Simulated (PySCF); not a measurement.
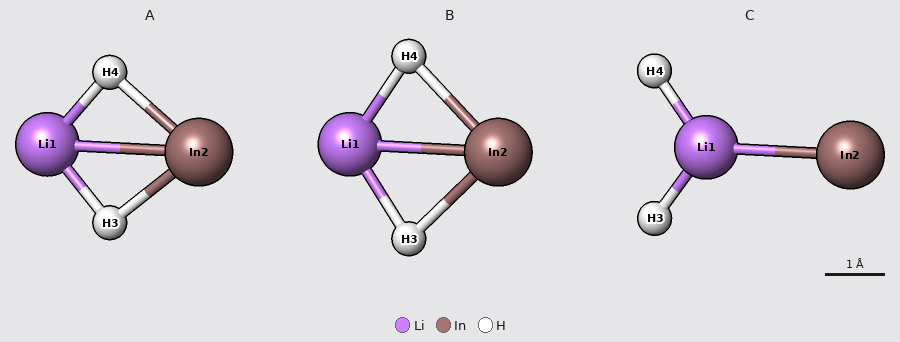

3 geometries from one relaxation of LiInH2, in shuffled order. Style: ball-and-stick. Shown from a free direction.

These are results of RKS PBE-D4/def2-SVP, density fitting (PySCF 2.14.0), not measurements. 

### Order the frames from highest to lowest energy.

C, B, A. They are steps 0, 5, 16, at +81.7 kcal/mol, +5.88 kcal/mol relative to the last. After 16 geometry steps the energy has fallen by 81.7 kcal/mol. The atom that moves furthest after the best rigid fit is Li1 (1.09 Å). Largest moves by element: Li 1.09 Å, H 1.02 Å, In 0.96 Å. Some distances before and after: In2–H4 3.847 → 2.096 Å, In2–H3 3.845 → 2.099 Å, Li1–H3 1.590 → 1.731 Å, Li1–In2 2.671 → 2.804 Å. Among the angles between lasting bonds that change: In2–Li1–H3 127.0° → 48.3°, H3–Li1–H4 105.8° → 96.6°. Cost: 30 s on 2 threads of AMD EPYC 7B13, on a shared host.
